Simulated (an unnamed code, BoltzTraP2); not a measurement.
**Strain and the band edges of SnO2 (invented, CdI2 type)**

Aim: how do the band edges of SnO2 (invented, CdI2 type) move and split under small strains? The cell was relaxed beforehand at this level; its volume lies 27.2 % under that of the starting entry.

Calculated with the unnamed code; DFT LDA, scalar-relativistic, plane waves, PAW.

## (1) Starting point

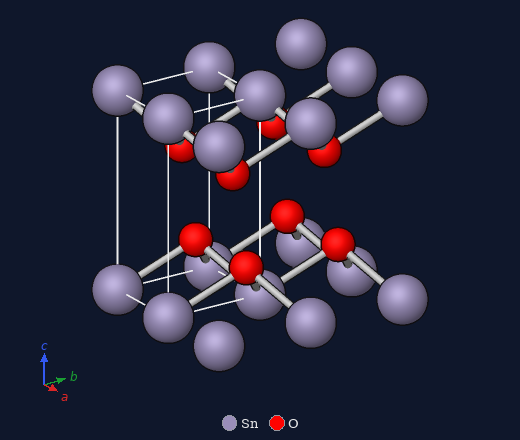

Start, viewed slightly off an axis; tin purple, oxygen red. 2×2×1 cells are drawn. Bonds to atoms that aren't drawn are left out. Some periodic images of atoms are drawn too.

## (2) Tighter thresholds

The runs that follow take small differences, which need a base closer to rest than an ordinary relaxation gives.

input.yaml

```yaml
crystal:
  lattice:
    - [3.1760073842, -2.759e-07, 0.0]
    - [-1.5880034532, 2.7505032152, 0.0]
    - [0.0, 0.0, 4.4772929378]
  atoms:
    - { symbol: Sn, position: [0.0, 0.0, 0.0] }
    - { symbol: O, position: [0.3333333333, 0.6666666667, 0.2207953709] }
    - { symbol: O, position: [0.6666666667, 0.3333333333, 0.7792046291] }
kpoints:
  mp_grid: { grid: [12, 12, 6] }
hamiltonian:
  xc: lda
scf:
  occupations: { method: fixed }
output:
  forces: true
  stress: true
  eigenvalues: true
relax:
  adjacent_minimum: "off"
  f_tol: 0.001
  max_steps: 60
  cell: { stress_tol: 0.01 }
```

Started as:

```bash
$ dft run input.yaml --threads 2 --pin off --max-ram 5120MiB --backend cpu --events-out ev --progress --plain --runs-dir out
```

Numbers of over 12 decimals in the logs are rounded to 6 here.

The log of the run:

```text
Engine: dft, aarch64-unknown-linux-gnu
Pseudopotentials: kind: paw
Pseudopotential: Sn, paw, valence charge 14, recommended cutoff 420 eV (normal), Sn.paw
Pseudopotential: O, paw, valence charge 6, recommended cutoff 420 eV (normal), O.paw
Functional definition: SPW92
  exchange = slater_x
  correlation = pw_c
Crystal: 3 atoms, lattice volume = 39.112 Å³
Basis set: ecut = 420 eV, 759 PW (Γ)
[...]
F+E_penalty+E_count = -6989.52960246 eV   max|allowed force component| = 5.194e-5 eV/Å   (the final SCF, on the basis selected at the relaxed cell)
  cell:  # Å, volume = 39.0797 Å³
    - [3.175951, -2.7587410853430216e-7, 0]
    - [-1.587975, 2.750455, 0]
    - [-1.1567123730005873e-19, 0, 4.473763]
  atoms:
    - { symbol: Sn, position: [0, 0, 0] }
    - { symbol: O, position: [0.333333, 0.666667, 0.220980] }
    - { symbol: O, position: [0.666667, 0.333333, 0.779020] }
[key lines of the parts left out:]
SCF converged after 6 iterations
Free energy (F): -6989.529602 eV
Fermi energy:    7.296361 eV
P = ⅓ Tr σ = -0.0032 GPa (-0.032 kbar)
```

The job ended after 9 s (2 threads of Arm Neoverse V2, shared host; peak memory 0.34 GiB; 17 s of CPU time).

Little changed from the start: no atom moved by 0.005 Å and no cell edge by 0.1 %.

Numbers from this step:

- free energy: -6989.5296 eV
- pressure: -0.003247 GPa
- energy per atom: -2329.8432 eV
- volume per atom: 13.03 Å³
- VBM k: 0.08333, 0.08333, 0
- CBM k: 0, 0, 0
- gap on the ground-state mesh: 1.953 eV
- direct gap on the ground-state mesh: 2.027 eV

## (3) Curvature at the band edges

Central differences along 13 directions give the curvature at each extremum. Two step lengths are used, which the caption names.

input.yaml

```yaml
crystal:
  lattice:
    - [3.1759513096, -2.759e-07, 0.0]
    - [-1.5879754159, 2.7504546532, 0.0]
    - [0.0, 0.0, 4.4737628305]
  atoms:
    - { symbol: Sn, position: [0.0, 0.0, 0.0] }
    - { symbol: O, position: [0.3333333333, 0.6666666667, 0.22097964] }
    - { symbol: O, position: [0.6666666667, 0.3333333333, 0.77902036] }
kpoints:
  mp_grid: { grid: [12, 12, 6] }
hamiltonian:
  xc: lda
scf:
  occupations: { method: gaussian, width: 0.01 }
  n_extra_bands: 9
output:
  eigenvalues: true
  eigenstates:
    kpoints:
      - [0.0, 0.0, 0.0]
      - [0.004043747, -0.002021873, 0.0]
      - [0.0, 0.003501988, 0.0]
      - [0.0, 0.0, 0.005696172]
      - [0.002859361, 0.001046599, 0.0]
      - [0.002859361, -0.003905959, 0.0]
      - [0.002859361, -0.00142968, 0.004027802]
      - [0.002859361, -0.00142968, -0.004027802]
      [... 151 more points cut here ...]
checkpoint:
  read: start.run
  write: ck
  compress: false
  write_wavefunctions: false
  write_every: 100000
```

The log of the run:

```text
[...]
Crystal: 3 atoms, lattice volume = 39.080 Å³
Basis set: ecut = 420 eV, 759 PW (Γ)
Bands: 22, of which v1, the nominal top of the filled ones, is band 13 counted from 1 (12 counted from 0)
Symmetry: 12 space group operations
[...]
k-points: 100 of 864
[...]
--- Band table (eV; the first three rows and the last of 100) ---
  k-point 0: bands = [... 9 lower, 5.8371, 6.2873, 6.2873, 7.2220, 9.2492, 13.1266, 18.6194, 18.6194, ... 5 higher]
  k-point 1: bands = [... 9 lower, 5.8166, 6.3156, 6.3156, 6.7456, 9.7400, 13.1020, 18.5986, 18.5986, ... 5 higher]
  k-point 2: bands = [... 9 lower, 5.7812, 5.9769, 6.3663, 6.3663, 10.5218, 12.9858, 18.5587, 18.5587, ... 5 higher]
  k-point 99: bands = [... 9 lower, 3.1187, 4.0626, 7.2395, 7.2395, 13.7445, 16.1413, 17.7761, 17.7761, ... 5 higher]
[key lines of the parts left out:]
SCF converged after 2 iterations
Free energy (F): -6989.529602 eV
Fermi energy:    8.272811 eV
```

Wall time 3.2 s (2 threads); peak memory 0.33 GiB.

Numbers from this step:

```yaml
gap: 1.951 eV
least_direct_gap_at_the_extrema: 2.027 eV
```

Principal masses from central differences at 0.008 and 0.03 1/Å; none where several bands meet, where no mass tensor could be fitted or where the gap at the point is too small for a parabola. Band extrema:

```tsv
band	point	k1	k2	k3	valleys in the zone	degeneracy	E - E_VBM (eV)	direct gap there (eV)	m1 (m_e)	m2 (m_e)	m3 (m_e)	DOS mass of one valley (m_e)	conductivity mass (m_e)	non-parabolicity (1/eV)
conduction	Γ	0	0	0	1	1	1.951	2.027	0.251	0.251	0.329	0.275	0.272	-
valence	(0.08,0.1,0)	0.0839	0.1048	5.00e-4	12	1	0	3.42	1.17	4.03	28.5	5.12	2.64	-
valence	H	0.3333	0.3333	-0.5	2	2	-0.0583	6.505	-	-	-	-	-	-
```

The refined gap is 1.951 eV, within a few meV of the value on the ground-state mesh.

## (4) Strained cell: uniform, +0.5 %

Uniform scaling of the cell gives the volume potentials and the stiffness against it.

The cell differs from the one that the last finished run ended in (a 3.176 → 3.192 Å, b 3.176 → 3.192 Å, c 4.474 → 4.496 Å).

input.yaml

```yaml
crystal:
  lattice:
    - [3.1918310661, -2.773e-07, 0.0]
    - [-1.595915293, 2.7642069265, 0.0]
    - [0.0, 0.0, 4.4961316446]
  atoms:
    - { symbol: Sn, position: [0.0, 0.0, 0.0] }
    - { symbol: O, position: [0.3333333333, 0.6666666667, 0.22097964] }
    - { symbol: O, position: [0.6666666667, 0.3333333333, 0.77902036] }
kpoints:
  mp_grid: { grid: [9, 9, 6] }
hamiltonian:
  xc: lda
scf:
  occupations: { method: gaussian, width: 0.01 }
  n_extra_bands: 6
output:
  forces: true
  stress: true
  eigenvalues: true
  eigenstates:
    kpoints:
      - [0.0, 0.0, 0.0]
      - [-0.188648616, 0.104753419, -0.000483395]
      - [-0.083895197, -0.104753419, -0.000483395]
      - [-0.188648616, 0.083895197, 0.000483395]
      - [-0.083895197, 0.188648616, 0.000483395]
      - [-0.104753419, -0.083895197, 0.000483395]
      - [0.104753419, -0.188648616, 0.000483395]
  write_potential: true
  volumetric_format: npy
relax:
  adjacent_minimum: "off"
  f_tol: 0.002
  max_steps: 30
```

The log of the run:

```text
[...]
k-point 61: bands = [... 9 lower, 2.9510, 3.9080, 7.0324, 7.0324, 13.4417, 15.8074, 17.5912, 17.5912, ... 2 higher]
--- Relaxed structure (4 steps of the walk, 4 accepted, 0 SCFs on fresh bases) ---
  F+E_penalty+E_count = -6989.52671716 eV   max|allowed force component| = 3.288e-5 eV/Å
  atoms:
    - { symbol: Sn, position: [0, 0, 0.0] }
    - { symbol: O, position: [0.333333, 0.666667, 0.218319] }
    - { symbol: O, position: [0.666667, 0.333333, 0.781681] }
[key lines of the parts left out:]
SCF converged after 4 iterations
Free energy (F): -6989.526717 eV
Fermi energy:    8.024034 eV
P = ⅓ Tr σ = -1.4600 GPa (-14.600 kbar)
```

Run time: 4.2 s. Hardware: 2 threads; peak memory 0.32 GiB.

The steps of the relaxation:

```tsv
step	energy less that of the first step (eV)	largest force component (eV/Å)
1	0.0000	0.1709
2	-0.0020	0.0058
3	-0.0020	0.0057
4	-0.0020	0.0000
```

The run keeps the 12 symmetry operations that it works with, so distortions that break them were not tested.

The atoms that moved most (Å):

```tsv
atom	dx	dy	dz	length
O3	0.000	0.000	0.012	0.012
O2	0.000	0.000	-0.012	0.012
```

The relaxed structure:

```xyz
3
Lattice="3.1918 0.0000 0.0000 -1.5959 2.7642 0.0000 0.0000 0.0000 4.4961" Properties=species:S:1:pos:R:3 pbc="T T T"
Sn    0.0000    0.0000    0.0000
O     0.0000    1.8428    0.9816
O     1.5959    0.9214    3.5145
```

From the run's Fermi level; bands 1 to 13 are filled. Levels at the listed points:

```tsv
k1	k2	k3	band 11 (eV)	band 12 (eV)	band 13 (eV)	band 14 (eV)	band 15 (eV)	band 16 (eV)
0	0	0	-1.967	-1.967	-1.031	0.943	4.858	10.27
-0.1886	0.1048	-5.00e-4	-2.086	-1.929	-0.941	2.404	5.859	8.665
-0.0839	-0.1048	-5.00e-4	-2.086	-1.929	-0.941	2.404	5.859	8.665
-0.1886	0.0839	5.00e-4	-2.086	-1.929	-0.941	2.404	5.859	8.665
-0.0839	0.1886	5.00e-4	-2.086	-1.929	-0.941	2.404	5.859	8.665
-0.1048	-0.0839	5.00e-4	-2.086	-1.929	-0.941	2.404	5.859	8.665
0.1048	-0.1886	5.00e-4	-2.086	-1.929	-0.941	2.404	5.859	8.665
```

The pressure is -1.46 GPa.

From the first step to the last the energy fell by 0.002 eV, and the largest move was 0.012 Å (O3 and 1 other atom alike).

## (5) Strained cell: uniform, -0.5 %

The opposite sign, so that central differences cancel the even orders.

The cell differs from the one that the last finished run ended in (a 3.192 → 3.160 Å, b 3.192 → 3.160 Å, c 4.496 → 4.451 Å).

Edit input.yaml of step 4 so:

```diff
@@ -2,5 +2,5 @@
   lattice:
-    - [3.1918310661, -2.773e-07, 0.0]
-    - [-1.595915293, 2.7642069265, 0.0]
-    - [0.0, 0.0, 4.4961316446]
+    - [3.160071553, -2.745e-07, 0.0]
+    - [-1.5800355388, 2.7367023799, 0.0]
+    - [0.0, 0.0, 4.4513940163]
   atoms:
```

The log of the run:

```text
[...]
Crystal: 3 atoms, lattice volume = 38.496 Å³
Basis set: ecut = 420 eV, 747 PW (Γ)
Bands: 19, of which v1, the nominal top of the filled ones, is band 13 counted from 1 (12 counted from 0)
Symmetry: 12 space group operations
[...]
k-points: 62 of 486
[...]
k-point 61: bands = [... 9 lower, 3.2901, 4.2217, 7.4523, 7.4523, 14.0517, 16.4821, 17.9637, 17.9637, ... 2 higher]
--- Relaxed structure (3 steps of the walk, 3 accepted, 0 SCFs on fresh bases) ---
  F+E_penalty+E_count = -6989.52698728 eV   max|allowed force component| = 3.169e-4 eV/Å
  atoms:
    - { symbol: Sn, position: [0, 0, 0.0] }
    - { symbol: O, position: [0.333333, 0.666667, 0.223647] }
    - { symbol: O, position: [0.666667, 0.333333, 0.776353] }
[key lines of the parts left out:]
SCF converged after 4 iterations
Free energy (F): -6989.526987 eV
Fermi energy:    8.523619 eV
P = ⅓ Tr σ = 1.5571 GPa (15.571 kbar)
```

Elapsed: 3.2 s, on 2 threads; peak memory 0.33 GiB; 6.1 s of CPU time.

Relaxation path:

```tsv
step	energy less that of the first step (eV)	largest force component (eV/Å)
1	0.0000	0.1805
2	-0.0021	0.0002
3	-0.0021	0.0003
```

The run keeps the 12 symmetry operations that it works with, so distortions that break them were not tested.

The atoms that moved most (Å):

```tsv
atom	dx	dy	dz	length
O2	0.000	0.000	0.012	0.012
O3	0.000	0.000	-0.012	0.012
```

Final coordinates:

```xyz
3
Lattice="3.1601 0.0000 0.0000 -1.5800 2.7367 0.0000 0.0000 0.0000 4.4514" Properties=species:S:1:pos:R:3 pbc="T T T"
Sn    0.0000    0.0000    0.0000
O     0.0000    1.8245    0.9955
O     1.5800    0.9122    3.4559
```

From the run's Fermi level; bands 1 to 13 are filled. Levels at the listed points:

```tsv
k1	k2	k3	band 11 (eV)	band 12 (eV)	band 13 (eV)	band 14 (eV)	band 15 (eV)	band 16 (eV)
0	0	0	-2.001	-2.001	-1.067	1.013	4.853	10.43
-0.1886	0.1048	-5.00e-4	-2.148	-1.987	-1.006	2.489	5.916	8.798
-0.0839	-0.1048	-5.00e-4	-2.148	-1.987	-1.006	2.489	5.916	8.798
-0.1886	0.0839	5.00e-4	-2.148	-1.987	-1.006	2.489	5.916	8.798
-0.0839	0.1886	5.00e-4	-2.148	-1.987	-1.006	2.489	5.916	8.798
-0.1048	-0.0839	5.00e-4	-2.148	-1.987	-1.006	2.489	5.916	8.798
0.1048	-0.1886	5.00e-4	-2.148	-1.987	-1.006	2.489	5.916	8.798
```

The pressure is 1.56 GPa.

First to last step the energy falls by 0.002 eV; the largest move, 0.012 Å, is that of O2 and 1 other atom alike.

## (6) Strained cell: along x, +0.5 %

A stretch along x gives the potentials and stresses for that axis.

The cell differs from the one that the last finished run ended in (a 3.160 → 3.192 Å, b 3.160 → 3.180 Å, c 4.451 → 4.474 Å).

Edit input.yaml of step 5 so:

```diff
@@ -2,5 +2,5 @@
   lattice:
-    - [3.160071553, -2.745e-07, 0.0]
-    - [-1.5800355388, 2.7367023799, 0.0]
-    - [0.0, 0.0, 4.4513940163]
+    - [3.1918310661, -2.759e-07, 0.0]
+    - [-1.595915293, 2.7504546532, 0.0]
+    - [0.0, 0.0, 4.4737628305]
   atoms:
```

The log of the run:

```text
[...]
k-point 139: bands = [... 9 lower, 3.9256, 5.0956, 6.9026, 6.9363, 12.9907, 15.0426, 16.9124, 18.9834, ... 2 higher]
--- Relaxed structure (3 steps of the walk, 3 accepted, 0 SCFs on fresh bases) ---
  F+E_penalty+E_count = -6989.52871081 eV   max|allowed force component| = 1.267e-3 eV/Å
  atoms:
    - { symbol: Sn, position: [0, 0, 0] }
    - { symbol: O, position: [0.333377, 0.666754, 0.220148] }
    - { symbol: O, position: [0.666623, 0.333246, 0.779852] }
[key lines of the parts left out:]
SCF converged after 4 iterations
Free energy (F): -6989.528711 eV
Fermi energy:    8.187418 eV
P = ⅓ Tr σ = -0.6870 GPa (-6.870 kbar)
```

It took 6.6 s on 2 threads; peak memory 0.37 GiB.

No atom moved by 0.005 Å in the relaxation.

From the run's Fermi level; bands 1 to 13 are filled. Levels at the listed points:

```tsv
k1	k2	k3	band 11 (eV)	band 12 (eV)	band 13 (eV)	band 14 (eV)	band 15 (eV)	band 16 (eV)
0	0	0	-1.988	-1.97	-1.032	0.9556	4.856	10.26
-0.1886	0.1048	-5.00e-4	-2.099	-1.938	-0.9528	2.42	5.878	8.697
-0.0839	-0.1048	-5.00e-4	-2.101	-1.952	-0.9516	2.425	5.871	8.71
-0.1886	0.0839	5.00e-4	-2.099	-1.938	-0.9528	2.42	5.878	8.697
-0.0839	0.1886	5.00e-4	-2.101	-1.952	-0.9516	2.425	5.871	8.71
-0.1048	-0.0839	5.00e-4	-2.107	-1.944	-0.9517	2.424	5.873	8.704
0.1048	-0.1886	5.00e-4	-2.107	-1.944	-0.9517	2.424	5.873	8.704
```

## (7) Strained cell: along x, -0.5 %

The opposite sign, so that central differences cancel the even orders.

The cell differs from the one that the last finished run ended in (a 3.192 → 3.160 Å, b 3.180 → 3.172 Å, γ 120.1 → 119.9°).

Edit input.yaml of step 6 so:

```diff
@@ -2,4 +2,4 @@
   lattice:
-    - [3.1918310661, -2.759e-07, 0.0]
-    - [-1.595915293, 2.7504546532, 0.0]
+    - [3.160071553, -2.759e-07, 0.0]
+    - [-1.5800355388, 2.7504546532, 0.0]
     - [0.0, 0.0, 4.4737628305]
```

The log of the run:

```text
[...]
Crystal: 3 atoms, lattice volume = 38.884 Å³
Basis set: ecut = 420 eV, 755 PW (Γ)
Bands: 19, of which v1, the nominal top of the filled ones, is band 13 counted from 1 (12 counted from 0)
Symmetry: 4 space group operations
[...]
k-points: 140 of 486
[...]
k-point 139: bands = [... 9 lower, 4.0268, 5.2222, 7.0181, 7.0474, 13.1908, 15.2762, 16.9991, 19.1563, ... 2 higher]
--- Relaxed structure (4 steps of the walk, 4 accepted, 0 SCFs on fresh bases) ---
  F+E_penalty+E_count = -6989.52865511 eV   max|allowed force component| = 8.483e-4 eV/Å
  atoms:
    - { symbol: Sn, position: [0, 0, 0.0] }
    - { symbol: O, position: [0.333264, 0.666528, 0.221797] }
    - { symbol: O, position: [0.666736, 0.333472, 0.778203] }
[key lines of the parts left out:]
SCF converged after 3 iterations
Free energy (F): -6989.528655 eV
Fermi energy:    8.356199 eV
P = ⅓ Tr σ = 0.7138 GPa (7.138 kbar)
```

The job ended after 8.2 s (2 threads; peak memory 0.36 GiB).

No atom moved by 0.005 Å in the relaxation.

From the run's Fermi level; bands 1 to 13 are filled. Levels at the listed points:

```tsv
k1	k2	k3	band 11 (eV)	band 12 (eV)	band 13 (eV)	band 14 (eV)	band 15 (eV)	band 16 (eV)
0	0	0	-1.999	-1.98	-1.067	1	4.854	10.35
-0.1886	0.1048	-5.00e-4	-2.136	-1.977	-0.9947	2.473	5.897	8.766
-0.0839	-0.1048	-5.00e-4	-2.134	-1.963	-0.9961	2.467	5.903	8.754
-0.1886	0.0839	5.00e-4	-2.136	-1.977	-0.9947	2.473	5.897	8.766
-0.0839	0.1886	5.00e-4	-2.134	-1.963	-0.9961	2.467	5.903	8.754
-0.1048	-0.0839	5.00e-4	-2.127	-1.972	-0.9957	2.468	5.901	8.76
0.1048	-0.1886	5.00e-4	-2.127	-1.972	-0.9957	2.468	5.901	8.76
```

## (8) Strained cell: along z, +0.5 %

A stretch along z gives the potentials and stresses for that axis.

The cell differs from the one that the last finished run ended in (a 3.160 → 3.176 Å, c 4.474 → 4.496 Å; other edges change by under 0.2 %).

Edit input.yaml of step 7 so:

```diff
@@ -2,5 +2,5 @@
   lattice:
-    - [3.160071553, -2.759e-07, 0.0]
-    - [-1.5800355388, 2.7504546532, 0.0]
-    - [0.0, 0.0, 4.4737628305]
+    - [3.1759513096, -2.759e-07, 0.0]
+    - [-1.5879754159, 2.7504546532, 0.0]
+    - [0.0, 0.0, 4.4961316446]
   atoms:
```

The log of the run:

```text
[...]
Crystal: 3 atoms, lattice volume = 39.275 Å³
Basis set: ecut = 420 eV, 759 PW (Γ)
Bands: 19, of which v1, the nominal top of the filled ones, is band 13 counted from 1 (12 counted from 0)
Symmetry: 12 space group operations
[...]
k-points: 62 of 486
[...]
k-point 61: bands = [... 9 lower, 3.0517, 3.9966, 7.1505, 7.1505, 13.6628, 16.0770, 17.6940, 17.6940, ... 2 higher]
--- Relaxed structure (3 steps of the walk, 3 accepted, 0 SCFs on fresh bases) ---
  F+E_penalty+E_count = -6989.52958218 eV   max|allowed force component| = 1.232e-3 eV/Å
  atoms:
    - { symbol: Sn, position: [0, 0, -1.28608591644202e-19] }
    - { symbol: O, position: [0.333333, 0.666667, 0.219923] }
    - { symbol: O, position: [0.666667, 0.333333, 0.780077] }
[key lines of the parts left out:]
SCF converged after 4 iterations
Free energy (F): -6989.529582 eV
Fermi energy:    8.190929 eV
P = ⅓ Tr σ = -0.0818 GPa (-0.818 kbar)
```

It took 3.2 s on 2 threads; peak memory 0.32 GiB.

[end of part 1 of 2]

[Launcher and loader lines and one remark on files are left out of these logs.]

[Logs are printed without paths, hosts, clocks, repeated set-up lines and the standing remarks that a program may print on its own settings, such as how far it seeks lower states.]

[Hosts, paths, dates, database ids (printed as entryN), source tags and the programs' standing remarks are cut or masked in the printed files.]
